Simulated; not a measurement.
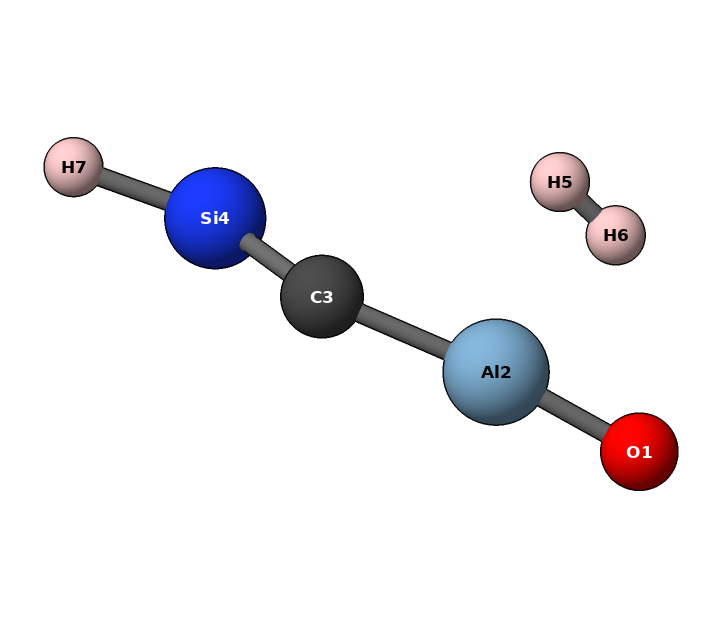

The questions are on Mulliken charges. Computed geometry: PBE-D4/def2-SVP optimisation. No frequency run is at hand to confirm it as a minimum. Properties computed with RKS PBE-D4/def2-SVP.

Which atom carries the highest charge (most positive or least negative)?

Answer. Al2 (0.50 e).

And the lowest?

Answer. O1 (−0.42 e).

Give the Mulliken charges atom by atom.

```json
{"atom": "O1", "value (e)": "−0.42"}
{"atom": "Al2", "value (e)": "0.50"}
{"atom": "C3", "value (e)": "−0.35"}
{"atom": "Si4", "value (e)": "0.19"}
{"atom": "H5", "value (e)": "−0.01"}
{"atom": "H6", "value (e)": "0.06"}
{"atom": "H7", "value (e)": "0.03"}
```

Mulliken values depend strongly on the basis set and can even reverse the polarity of a bond.

The run behind this (7 atoms in its input) took 32 s (wall time) on 2 threads of Arm Neoverse V1. The host was shared with other jobs. The program was a development build.
